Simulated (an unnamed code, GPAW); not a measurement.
# A Sn chain with an H atom bridging one bond: relaxation, then transmission at several levels

How well does a Sn chain with an H atom bridging one bond conduct once its atoms have relaxed, and how much do cheaper levels lose?

Program: GPAW 26.7.0 and the unnamed code. Level of theory: unnamed-code plane waves; relaxation of the junction with the lead ends held, in the first sound run; inputs show where later runs differ. Results are calculated unless marked as measured.

## (1) Starting point

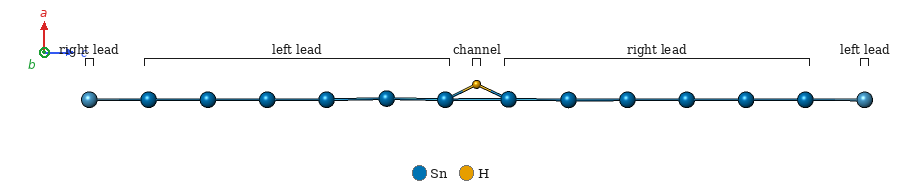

The cell as given, from the side, with the c axis across the page (tin blue, hydrogen orange). Some periodic images of atoms are drawn too.

The cell holds 13 atoms: 12 Sn and 1 H. Cell: a = 9.000 Å, b = 9.000 Å, c = 33.200 Å, α = 90.0°, β = 90.0°, γ = 90.0°. Regions: left lead, 6 atoms (6 Sn); channel, 1 atom (1 H); right lead, 6 atoms (6 Sn). Vacuum lies along a and b. The structure is stacked along c, and the current runs across the ab planes.

As a file:

```cif
data_structure
_symmetry_space_group_name_H-M 'P 1'
_symmetry_Int_Tables_number 1
_cell_length_a 9.0000
_cell_length_b 9.0000
_cell_length_c 33.2000
_cell_angle_alpha 90.000
_cell_angle_beta 90.000
_cell_angle_gamma 90.000
_cell_volume 2689.20
loop_
_atom_site_label
_atom_site_type_symbol
_atom_site_fract_x
_atom_site_fract_y
_atom_site_fract_z
_atom_site_occupancy
Sn1 Sn 0.50000 0.50000 0.04142 1
Sn2 Sn 0.50000 0.50000 0.12425 1
Sn3 Sn 0.50000 0.50000 0.20708 1
Sn4 Sn 0.50000 0.50000 0.28991 1
Sn5 Sn 0.50609 0.48974 0.37361 1
Sn6 Sn 0.50023 0.50439 0.45592 1
H7 H 0.57873 0.50011 0.49953 1
Sn8 Sn 0.50193 0.50144 0.54411 1
Sn9 Sn 0.49918 0.50240 0.62790 1
Sn10 Sn 0.50000 0.50000 0.71009 1
Sn11 Sn 0.50000 0.50000 0.79292 1
Sn12 Sn 0.50000 0.50000 0.87575 1
Sn13 Sn 0.50000 0.50000 0.95858 1
```

## (2) Relaxing the atoms

Transmission follows bond lengths closely, so the atoms between the held lead ends are relaxed first, from a slightly shaken start that lets symmetry break.

Input file input.yaml:

```yaml
crystal:
  lattice:
    - [9.0, 0.0, 0.0]
    - [0.0, 9.0, 0.0]
    - [0.0, 0.0, 33.2]
  atoms:
    - { symbol: Sn, position: [0.5, 0.5, 0.0414156627] }
    - { symbol: Sn, position: [0.5, 0.5, 0.124246988] }
    - { symbol: Sn, position: [0.5, 0.5, 0.2070783133] }
    - { symbol: Sn, position: [0.5, 0.5, 0.2899096386] }
    - { symbol: Sn, position: [0.5060891885, 0.4897388936, 0.3736066843] }
    - { symbol: Sn, position: [0.5002321241, 0.5043941667, 0.4559207493] }
    - { symbol: H, position: [0.5787336171, 0.5001058125, 0.4995335276] }
    - { symbol: Sn, position: [0.5019349497, 0.5014403562, 0.5441052656] }
    - { symbol: Sn, position: [0.4991756539, 0.5023981356, 0.6278954663] }
    - { symbol: Sn, position: [0.5, 0.5, 0.7100903614] }
    - { symbol: Sn, position: [0.5, 0.5, 0.7929216867] }
    - { symbol: Sn, position: [0.5, 0.5, 0.875753012] }
    - { symbol: Sn, position: [0.5, 0.5, 0.9585843373] }
kpoints:
  mp_grid: { grid: [1, 1, 3] }
hamiltonian:
  xc: pbe
scf:
  occupations: { method: fermi_dirac, width: 0.1 }
relax:
  f_tol: 0.03
  max_steps: 80
  constraints: [{ sites: [0, 1, 2, 3, 9, 10, 11, 12] }]
```

The run is started by

```console
dft run input.yaml --threads 4 --pin off --max-ram 8192MiB --backend cpu --events-out ev --progress --plain --runs-dir out
```

Numbers of over 12 decimals in the logs are rounded to 6 here.

The program printed:

```text
Engine: dft, aarch64-unknown-linux-gnu
Pseudopotentials: kind: paw
Pseudopotential: Sn, paw, valence charge 14, recommended cutoff 420 eV (normal), Sn.paw
Pseudopotential: H, paw, valence charge 1, recommended cutoff 420 eV (normal), H.paw
Functional definition: PBE
  parameter kappa = 0.804
  parameter beta = 0.066725
  exchange = pbe_x(kappa = kappa, mu = beta*pi^2/3)
  correlation = pbe_c(beta = beta)
Crystal: 13 atoms, lattice volume = 2689.200 Å³
Basis set: ecut = 420 eV, 52467 PW (Γ), exchange–correlation on 128×128×450 points (8 copies of the dense FFT grid, shifted against one another)
Bands: 102, of which v1, the nominal top of the filled ones, is band 85 counted from 1 (84 counted from 0)
Symmetry: 1 space group operations
Space group: P1 (ITA 1), of the structure as read, at distance tolerance 1.4e-4 Å
k-points: 2 of 3 (time reversal used)
Non-local potential: Sn, projectors of the file, l = 0: 2, l = 1: 2, l = 2: 2, l = 3: 2
Non-local potential: H, projectors of the file, l = 0: 2, l = 1: 1
PAW form: soft (Blöchl's): semilocal exchange-correlation on the pseudo side does not see the compensation charge
PAW one-centre angular grid: Sn, 590 points (default); XC on 64 Gauss nodes
PAW one-centre angular grid: H, 110 points (default); XC on 64 Gauss nodes
Initial density: superposition of atomic densities (neutral atoms: chi_scale 0, normalization atom), corrected by the library's trained network
Initial wavefunctions: pseudopotential atomic-orbital guess
Functional: x = pbe(κ = 0.804, μ = 0.219515), c = pbe(β = 0.066725)
SCF iter   1: F=—  HF=-72288.970819 eV  |F-HF|=—  |Δ(HF+E_count)|=         —  Δρ=1.48e-3  dr2=2.19e-1  ethr=1.77e-3  ⟨swp⟩=7.0  Hψ=763  notcnv=0
preconditioner: auto → LDOS  [metal: Δε(μ)=0.165 eV  Ē_g=5.159 eV  σ=0.100 eV  W_gap=0.35  n_scr=246 (ndim 8)  ℏωp=4.9 eV  f_vac=0.717  D(μ)=12.92/eV (n_scr^D=36)  β→1.0]
SCF iter   2: F=—  HF=-72288.967139 eV  |F-HF|=—  |Δ(HF+E_count)|=   3.68e-3  Δρ=6.08e-4  dr2=2.19e-2  ethr=1.30e-4  ⟨swp⟩=3.0  Hψ=320  notcnv=0
SCF iter   3: F=—  HF=-72288.968333 eV  |F-HF|=—  |Δ(HF+E_count)|=   1.19e-3  Δρ=2.66e-4  dr2=2.58e-3  ethr=1.29e-5  ⟨swp⟩=2.0  Hψ=374  notcnv=0
SCF iter   4: F=—  HF=-72288.967954 eV  |F-HF|=—  |Δ(HF+E_count)|=   3.78e-4  Δρ=8.45e-5  dr2=3.12e-4  ethr=1.53e-6  ⟨swp⟩=2.0  Hψ=374  notcnv=0
SCF iter   5: F=—  HF=-72288.968002 eV  |F-HF|=—  |Δ(HF+E_count)|=   4.78e-5  Δρ=2.85e-5  dr2=2.91e-5  ethr=1.85e-7  ⟨swp⟩=2.0  Hψ=375  notcnv=0
SCF iter   6: F=-72288.968006 eV  HF=-72288.968007 eV  |F-HF|=1.54e-6  |Δ(HF+E_count)|=   5.05e-6  Δρ=5.88e-6  dr2=3.35e-6  ethr=1.33e-8  ⟨swp⟩=5.0  Hψ=648  notcnv=0
SCF 1 converged in 6 iterations: F = -72288.968006 eV  dr2 = 3.35e-6
  greatest PAW one-centre occupation: 0.991 electrons in one spin orbital (limit 2), on the Sn atom at site 4 (counted from 0), in its partial waves of l = 2
relax step   1: F+E_penalty+E_count = -72288.96800568 eV  Δ(F+E_penalty+E_count) = +0.000e0 eV  max|allowed force component| = 3.710e0 eV/Å  Δτ_max = 0.0000 Å  (6 SCF iters, dr2 threshold 2.25e-5 eV, accepted)
Initial density: handed on by an earlier stage of this run
Initial wavefunctions: those handed on with the density
iter 1 solved again at ethr=1.32e-4 eV; its pass at ethr=3.10e-3 eV (dr2=2.23e-1 eV) is discarded
SCF iter   1: F=—  HF=-72289.981265 eV  |F-HF|=—  |Δ(HF+E_count)|=         —  Δρ=2.24e-3  dr2=2.22e-1  ethr=1.32e-4  ⟨swp⟩=2.0  Hψ=721  notcnv=0
preconditioner: auto → LDOS  [metal: Δε(μ)=0.100 eV  Ē_g=5.433 eV  σ=0.100 eV  W_gap=0.23  n_scr=246 (ndim 8)  ℏωp=5.0 eV  f_vac=0.709  D(μ)=12.99/eV (n_scr^D=36)  β→1.0]
SCF iter   2: F=—  HF=-72289.953294 eV  |F-HF|=—  |Δ(HF+E_count)|=   2.80e-2  Δρ=4.79e-4  dr2=1.17e-2  ethr=1.31e-4  ⟨swp⟩=2.0  Hψ=262  notcnv=0
SCF iter   3: F=—  HF=-72289.953476 eV  |F-HF|=—  |Δ(HF+E_count)|=   1.82e-4  Δρ=3.24e-4  dr2=5.17e-3  ethr=6.90e-6  ⟨swp⟩=3.0  Hψ=377  notcnv=0
SCF iter   4: F=—  HF=-72289.952343 eV  |F-HF|=—  |Δ(HF+E_count)|=   1.13e-3  Δρ=9.17e-5  dr2=5.39e-4  ethr=3.06e-6  ⟨swp⟩=2.0  Hψ=351  notcnv=0
SCF iter   5: F=-72289.952299 eV  HF=-72289.952318 eV  |F-HF|=1.83e-5  |Δ(HF+E_count)|=   2.57e-5  Δρ=2.69e-5  dr2=2.86e-5  ethr=5.92e-8  ⟨swp⟩=4.0  Hψ=932  notcnv=0
SCF 2 converged in 5 iterations: F = -72289.952299 eV  dr2 = 2.86e-5
  greatest PAW one-centre occupation: 0.991 electrons in one spin orbital (limit 2), on the Sn atom at site 7 (counted from 0), in its partial waves of l = 2
relax step   2: F+E_penalty+E_count = -72289.95229929 eV  Δ(F+E_penalty+E_count) = -9.843e-1 eV  max|allowed force component| = 1.681e0 eV/Å  Δτ_max = 0.1945 Å  (5 SCF iters, dr2 threshold 1.00e-4 eV, accepted)
SCF iter   1: F=—  HF=-72290.379968 eV  |F-HF|=—  |Δ(HF+E_count)|=         —  Δρ=1.55e-3  dr2=2.06e-1  ethr=1.35e-3  ⟨swp⟩=6.0  Hψ=496  notcnv=0
preconditioner: auto → LDOS  [metal: Δε(μ)=0.135 eV  Ē_g=5.411 eV  σ=0.100 eV  W_gap=0.30  n_scr=246 (ndim 8)  ℏωp=5.0 eV  f_vac=0.709  D(μ)=12.98/eV (n_scr^D=36)  β→1.0]
SCF iter   2: F=—  HF=-72290.363433 eV  |F-HF|=—  |Δ(HF+E_count)|=   1.65e-2  Δρ=4.33e-4  dr2=1.75e-2  ethr=1.22e-4  ⟨swp⟩=2.0  Hψ=273  notcnv=0
SCF iter   3: F=—  HF=-72290.363485 eV  |F-HF|=—  |Δ(HF+E_count)|=   5.18e-5  Δρ=2.24e-4  dr2=2.72e-3  ethr=1.04e-5  ⟨swp⟩=2.0  Hψ=371  notcnv=0
SCF iter   4: F=—  HF=-72290.362910 eV  |F-HF|=—  |Δ(HF+E_count)|=   5.76e-4  Δρ=4.86e-5  dr2=9.67e-5  ethr=1.61e-6  ⟨swp⟩=2.0  Hψ=372  notcnv=0
SCF iter   5: F=-72290.362948 eV  HF=-72290.362951 eV  |F-HF|=2.80e-6  |Δ(HF+E_count)|=   4.17e-5  Δρ=1.60e-5  dr2=1.36e-5  ethr=5.72e-8  ⟨swp⟩=5.0  Hψ=628  notcnv=0
SCF 3 converged in 5 iterations: F = -72290.362948 eV  dr2 = 1.36e-5
relax step   3: F+E_penalty+E_count = -72290.36294848 eV  Δ(F+E_penalty+E_count) = -4.106e-1 eV  max|allowed force component| = 5.856e-1 eV/Å  Δτ_max = 0.1949 Å  (5 SCF iters, dr2 threshold 1.00e-4 eV, accepted)
[...]
relax step   4: F+E_penalty+E_count = -72290.47493029 eV  Δ(F+E_penalty+E_count) = -1.120e-1 eV  max|allowed force component| = 3.987e-1 eV/Å  Δτ_max = 0.1979 Å  (6 SCF iters, dr2 threshold 4.16e-5 eV, accepted)
[...]
relax step   5: F+E_penalty+E_count = -72290.57791403 eV  Δ(F+E_penalty+E_count) = -1.030e-1 eV  max|allowed force component| = 1.755e-1 eV/Å  Δτ_max = 0.1953 Å  (5 SCF iters, dr2 threshold 1.93e-5 eV, accepted)
[...]
relax step   6: F+E_penalty+E_count = -72290.65229703 eV  Δ(F+E_penalty+E_count) = -7.438e-2 eV  max|allowed force component| = 1.350e-1 eV/Å  Δτ_max = 0.1953 Å  (6 SCF iters, dr2 threshold 5.96e-6 eV, accepted)
[...]
relax step   7: F+E_penalty+E_count = -72290.69759050 eV  Δ(F+E_penalty+E_count) = -4.529e-2 eV  max|allowed force component| = 5.401e-2 eV/Å  Δτ_max = 0.1943 Å  (6 SCF iters, dr2 threshold 3.53e-6 eV, accepted)
[...]
relax step   8: F+E_penalty+E_count = -72290.70214997 eV  Δ(F+E_penalty+E_count) = -4.559e-3 eV  max|allowed force component| = 1.947e-2 eV/Å  Δτ_max = 0.0947 Å  (7 SCF iters, accepted)
[...]
relax step   9: F+E_penalty+E_count = -72290.70294408 eV  Δ(F+E_penalty+E_count) = -7.941e-4 eV  max|allowed force component| = 1.224e-2 eV/Å  Δτ_max = 0.0549 Å  (6 SCF iters, accepted)
SCF iter   1: F=—  HF=-72290.703302 eV  |F-HF|=—  |Δ(HF+E_count)|=         —  Δρ=2.54e-4  dr2=1.41e-3  ethr=8.03e-6  ⟨swp⟩=4.0  Hψ=563  notcnv=0
preconditioner: auto → LDOS  [metal: Δε(μ)=0.123 eV  Ē_g=5.274 eV  σ=0.100 eV  W_gap=0.28  n_scr=246 (ndim 8)  ℏωp=5.0 eV  f_vac=0.705  D(μ)=14.81/eV (n_scr^D=42)  β→1.0]
SCF iter   2: F=—  HF=-72290.703143 eV  |F-HF|=—  |Δ(HF+E_count)|=   1.59e-4  Δρ=7.25e-5  dr2=2.61e-4  ethr=8.32e-7  ⟨swp⟩=2.5  Hψ=400  notcnv=0
SCF iter   3: F=—  HF=-72290.703129 eV  |F-HF|=—  |Δ(HF+E_count)|=   1.37e-5  Δρ=3.69e-5  dr2=6.58e-5  ethr=1.55e-7  ⟨swp⟩=2.0  Hψ=371  notcnv=0
SCF iter   4: F=—  HF=-72290.703150 eV  |F-HF|=—  |Δ(HF+E_count)|=   2.10e-5  Δρ=7.15e-6  dr2=3.03e-6  ethr=3.89e-8  ⟨swp⟩=2.0  Hψ=370  notcnv=0
SCF iter   5: F=—  HF=-72290.703151 eV  |F-HF|=—  |Δ(HF+E_count)|=   5.38e-7  Δρ=3.38e-6  dr2=6.19e-7  ethr=1.79e-9  ⟨swp⟩=2.0  Hψ=381  notcnv=0
SCF iter   6: F=-72290.703151 eV  HF=-72290.703151 eV  |F-HF|=8.15e-9  |Δ(HF+E_count)|=   6.07e-8  Δρ=7.74e-7  dr2=2.80e-8  ethr=5.92e-11  ⟨swp⟩=4.0  Hψ=903  notcnv=0
SCF 10 converged in 6 iterations: F = -72290.703151 eV  dr2 = 2.80e-8
relax step  10: F+E_penalty+E_count = -72290.70315078 eV  Δ(F+E_penalty+E_count) = -2.067e-4 eV  max|allowed force component| = 8.079e-3 eV/Å  Δτ_max = 0.0302 Å  (6 SCF iters, accepted)
SCF converged after 6 iterations
Free energy (F): -72290.703151 eV
Harris-Foulkes:  -72290.703151 eV  (|F-HF|=8.15e-9)
Internal energy: -72290.219222 eV  (E = F + TS)
E sigma→0 (E₀):  -72290.461186 eV
Entropy (-TS):   -0.483929 eV (-37.225 meV/atom)
Fermi energy:    -2.541380 eV
--- Per-component energies (eV) ---
  E_band       = -3173.092260
  E_kinetic    = 2229.856721
  E_local      = -33863.663562  (includes V_loc(G=0)·N_el)
  E_nonlocal   = -390.998550
  E_hartree    = 17111.556630
  E_xc         = -4582.577968
  E_vxc        = -1137.598645  (∫ρ·V_xc dr)
  E_paw        = -49616.935245  (= ΣΔE_a)
  E_vpaw       = -4233.796642  (= ΣTr[D̂ρ^β])
  E_aug_tail   = -0.001090  (compensation charges beyond the density's cutoff)
  E_ewald      = -3177.456158
  E_smearing   = -0.483929  (= −TS)
  E_closure    = 0.000000  (closes the sum)
  Σ components = -72290.703151   (vs F -72290.703151, Δ=0.00e0)
--- Forces (eV/Å), atoms counted from 1 ---
  atom   1  Sn     0.00477049    -0.00068226    -0.06425250
  atom   2  Sn     0.01992400    -0.00495637    -0.03653167
  atom   3  Sn    -0.01308904     0.00282183     0.20844699
  atom   4  Sn    -0.01644273     0.00382093     0.47502406
  atom   5  Sn    -0.00156925     0.00034793     0.00493124
  atom   6  Sn    -0.00063919    -0.00139126    -0.00473963
  atom   7  H      0.00496477     0.00013882     0.00295258
  atom   8  Sn     0.00037126     0.00030701    -0.00506377
  atom   9  Sn    -0.00367655     0.00149910     0.00807866
  atom  10  Sn     0.00968357    -0.00302596    -0.51415109
  atom  11  Sn    -0.02106955     0.00261109    -0.17282955
  atom  12  Sn     0.00224097     0.00108758     0.07171358
  atom  13  Sn     0.01451307    -0.00257977     0.02640325
  max |Σ_I F_I| component: 1.82e-5 eV/Å
--- Relaxed structure (10 steps of the walk, 10 accepted, 0 SCFs on fresh bases) ---
  F+E_penalty+E_count = -72290.70315078 eV   max|allowed force component| = 8.079e-3 eV/Å
  atoms:
    - { symbol: Sn, position: [0.5, 0.5, 0.0414156627] }
    - { symbol: Sn, position: [0.5, 0.5, 0.124247] }
    - { symbol: Sn, position: [0.5, 0.5, 0.2070783133] }
    - { symbol: Sn, position: [0.5, 0.5, 0.2899096386] }
    - { symbol: Sn, position: [0.592243, 0.482369, 0.371386] }
    - { symbol: Sn, position: [0.448760, 0.513917, 0.454732] }
    - { symbol: H, position: [0.603870, 0.480124, 0.497462] }
    - { symbol: Sn, position: [0.444326, 0.501027, 0.539580] }
    - { symbol: Sn, position: [0.572019, 0.488995, 0.627218] }
    - { symbol: Sn, position: [0.5, 0.5, 0.7100903614] }
    - { symbol: Sn, position: [0.5, 0.5, 0.7929216867] }
    - { symbol: Sn, position: [0.5, 0.5, 0.875753012] }
    - { symbol: Sn, position: [0.5, 0.5, 0.958584] }
```

Elapsed: 1.9 min, on 4 threads of Arm Neoverse V1, shared host; peak memory 2.6 GiB.

Step by step:

| step | energy less that of the first step (eV) | largest force component (eV/Å) |
| --- | --- | --- |
| 1 | 0.0000 | 3.7101 |
| 2 | -0.9843 | 1.6809 |
| 3 | -1.3949 | 0.5856 |
| 4 | -1.5069 | 0.3987 |
| 5 | -1.6099 | 0.1755 |
| 6 | -1.6843 | 0.1350 |
| 7 | -1.7296 | 0.0540 |
| 8 | -1.7341 | 0.0195 |
| 9 | -1.7349 | 0.0122 |
| 10 | -1.7351 | 0.0081 |

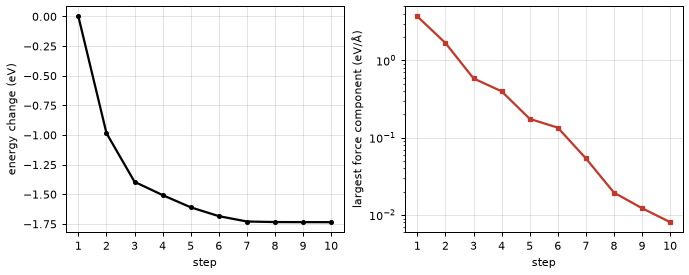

Energy and largest force along the relaxation.

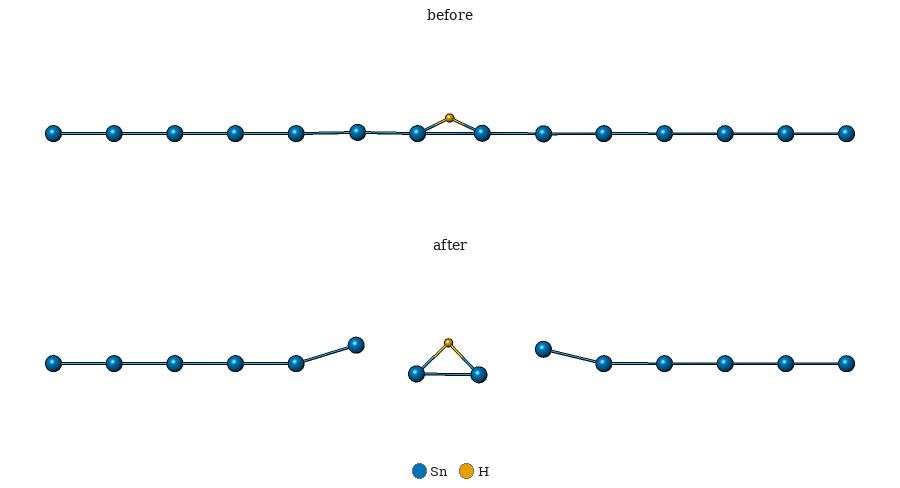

Before and after, at one scale.

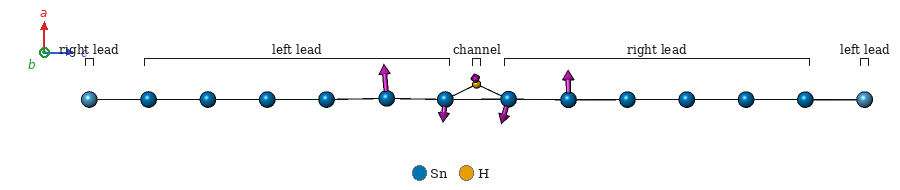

Displacements in the relaxation, exaggerated; the longest in the cell stands for 0.78 Å. Some periodic images of atoms are drawn too.

The atoms that moved most (Å):

| atom | dx | dy | dz | length |
| --- | --- | --- | --- | --- |
| Sn5 | 0.775 | -0.066 | -0.074 | 0.782 |
| Sn9 | 0.656 | -0.121 | -0.022 | 0.667 |
| Sn8 | -0.518 | -0.004 | -0.150 | 0.540 |
| Sn6 | -0.463 | 0.086 | -0.039 | 0.473 |
| H7 | 0.226 | -0.180 | -0.069 | 0.297 |

Numbers from this step:

```yaml
free_energy: -72290.7032 eV
smearing_term_ts: 0.4839 eV
symmetry_operations: 1
```

The relaxation lowered the energy of the cell by 1.74 eV.

(Part 1 of 3 ends here.)

[Logs are printed without paths, hosts, clocks, repeated set-up lines and the standing remarks that a program may print on its own settings, such as how far it seeks lower states.]

[Hosts, paths, dates, database ids (printed as entryN), source tags and the programs' standing remarks are cut or masked in the printed files.]
